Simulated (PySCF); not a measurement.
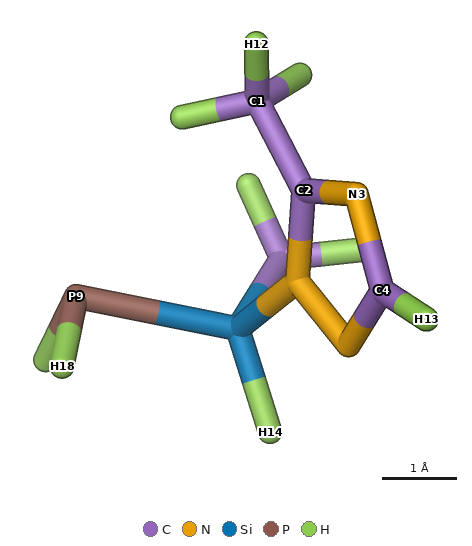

**Figure 1.** The structure (stick view, seen at a tilt; atoms are numbered from 1 in the order of the input).

# NMR shielding calculation, with input and output: C$_{4}$H$_{10}$N$_{3}$PSi

C$_{4}$H$_{10}$N$_{3}$PSi, computed with GIAO B3LYP/pcSseg-1 NMR shielding, non-relativistic, IEF-PCM cyclohexane (PySCF 2.14.0).

The geometry comes from this level: GFN2-xTB. Figures and captions count atoms from 1; the log counts them from 0 in places.

Input file
```
{"job": {"kind": "nmr", "xc": "B3LYP", "basis": "pcSseg-1", "solvent": "cyclohexane", "pop": false}, "charge": 0, "multiplicity": 1}
C      1.167730     1.526670    -0.861003
C      1.525315     0.315574    -0.091519
N      2.739034    -0.074901     0.214041
C      2.542060    -1.220858     0.901664
N      1.286368    -1.551108     1.032053
N      0.613514    -0.565036     0.391949
Si    -1.148505    -0.645509     0.381064
C     -1.760213    -0.600523    -1.419970
P     -1.857681     1.231373     1.397996
H      0.328913     2.039785    -0.391843
H      0.887448     1.255204    -1.878327
H      2.029213     2.186914    -0.900318
H      3.344638    -1.804809     1.303502
H     -1.391802    -1.927706     1.039298
H     -1.688675     0.398959    -1.841599
H     -2.801840    -0.900678    -1.473321
H     -1.188947    -1.274790    -2.050664
H     -1.480972     0.836722     2.671223
H     -3.155401     0.783968     1.568314
```

The first line tells a small driver script what to run in PySCF; the rest is the geometry in Å.

Run on 1 CPU thread, shared host.

Command:
```bash
OMP_NUM_THREADS=1 python <driver script> task.json out
```

Log
```
coarse grid: 16984 points
cycle   1  E = -953.4260498423  dE =  1.298e+00  |g| = 5.668e-01  |ddm| = 4.077e+00
cycle   2  E = -953.3620809530  dE =  6.397e-02  |g| = 7.853e-01  |ddm| = 1.157e+00
cycle   3  E = -953.4982958831  dE = -1.362e-01  |g| = 1.574e-01  |ddm| = 6.900e-01
cycle   4  E = -953.5030301530  dE = -4.734e-03  |g| = 5.363e-02  |ddm| = 1.440e-01
cycle   5  E = -953.5036135997  dE = -5.834e-04  |g| = 1.739e-02  |ddm| = 4.929e-02
cycle   6  E = -953.5036724441  dE = -5.884e-05  |g| = 6.585e-03  |ddm| = 1.718e-02
cycle   7  E = -953.5036817014  dE = -9.257e-06  |g| = 2.012e-03  |ddm| = 6.515e-03
final grid: 155384 points
cycle   8  E = -953.5632783541  dE = -3.385e-05  |g| = 7.033e-03  |ddm| = 2.557e-02
cycle   9  E = -953.5632675232  dE =  1.083e-05  |g| = 9.842e-03  |ddm| = 1.402e-02
cycle  10  E = -953.5632896227  dE = -2.210e-05  |g| = 1.532e-03  |ddm| = 8.472e-03
cycle  11  E = -953.5632901072  dE = -4.845e-07  |g| = 3.243e-04  |ddm| = 1.335e-03
cycle  12  E = -953.5632901262  dE = -1.898e-08  |g| = 1.560e-04  |ddm| = 3.423e-04
cycle  13  E = -953.5632901310  dE = -4.859e-09  |g| = 4.760e-05  |ddm| = 1.270e-04
cycle  14  E = -953.5632901315  dE = -4.463e-10  |g| = 1.637e-05  |ddm| = 4.876e-05
```

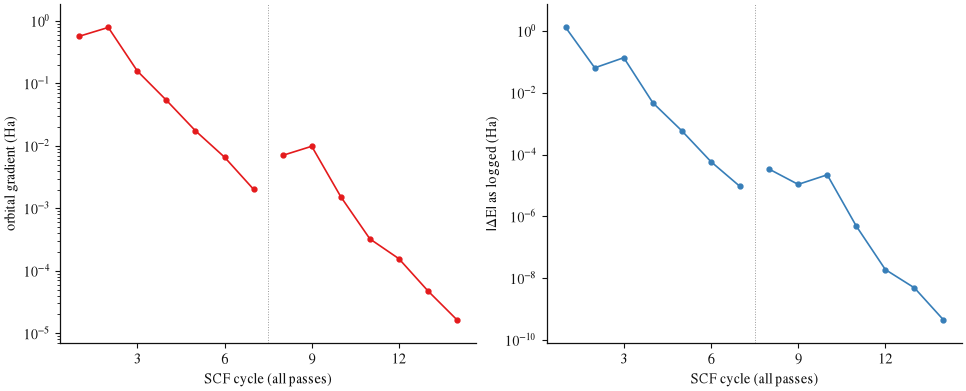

**Figure 2.** Convergence of the self-consistent field: orbital gradient and size of the energy change against the SCF cycle. The dotted line marks the change from a coarse to the final integration grid. The first 7 cycles use a coarse grid, the final grid takes over at cycle 8, and the field converges after 14 cycles in all.

```
converged SCF energy = -953.5632901315

GIAO shielding tensors (ppm)
atom      isotropic    diamagn.    paramagn.     s11        s22        s33       span
  0 C      166.013     250.002     -83.989    157.374    157.939    182.727     25.353
  1 C       16.096     257.523    -241.428    -53.935     -2.077    104.299    158.234
  2 N      -33.523     340.394    -373.917   -190.049   -105.574    195.055    385.104
  3 C       23.860     257.257    -233.397    -62.649     34.683     99.546    162.196
  4 N      -83.996     326.407    -410.403   -289.630    -90.627    128.270    417.900
  5 N       24.050     332.858    -308.808    -78.297     19.592    130.855    209.152
  6 Si     332.572     883.091    -550.519    314.103    333.325    350.289     36.186
  7 C      181.075     254.592     -73.517    173.249    179.845    190.131     16.882
  8 P      594.794     969.209    -374.415    527.550    602.903    653.928    126.379
  9 H       28.681      32.451      -3.770     22.456     29.601     33.985     11.529
 10 H       29.310      31.375      -2.065     24.798     28.778     34.352      9.554
 11 H       28.925      27.856       1.070     23.536     27.538     35.702     12.167
 12 H       24.067      30.832      -6.765     21.217     24.992     25.992      4.775
 13 H       25.610      30.802      -5.192     21.417     24.439     30.973      9.556
 14 H       30.975      33.334      -2.359     26.846     29.997     36.081      9.234
 15 H       31.417      29.774       1.643     27.329     28.158     38.764     11.434
 16 H       31.182      32.315      -1.133     27.004     28.665     37.878     10.875
 17 H       30.474      31.065      -0.591     24.881     27.880     38.661     13.780
 18 H       30.702      30.082       0.620     25.546     27.308     39.252     13.706
```

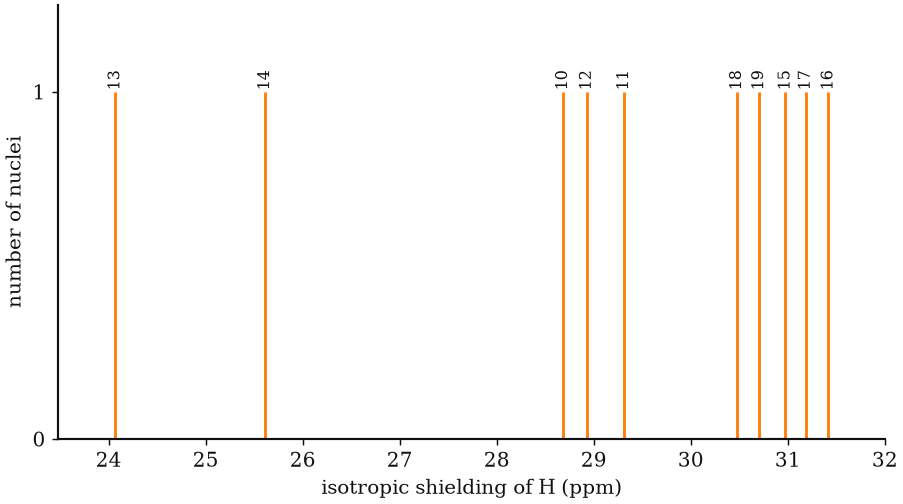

**Figure 3.** Isotropic shieldings of the hydrogen nuclei in this fixed geometry, labelled by atom number; shielding grows to the right, so chemical shift grows to the left. The least shielded is H13 (24.1 ppm), the most shielded H16 (31.4 ppm).

Results in brief

- outcome: converged
- total energy: −953.563290 hartree
- HOMO: −7.18 eV
- LUMO: −0.28 eV
- dipole moment: 3.82 D
- isotropic shielding, C: 16.1 to 181.1 ppm
- isotropic shielding, N: −84.0 to 24.0 ppm
- isotropic shielding, Si: 332.6 ppm
- isotropic shielding, P: 594.8 ppm
- isotropic shielding, H: 24.1 to 31.4 ppm
- wall time: 64 s
- peak memory: 1.1 GiB

Hardware: one thread of Arm Neoverse N1. The machine was shared with other jobs.
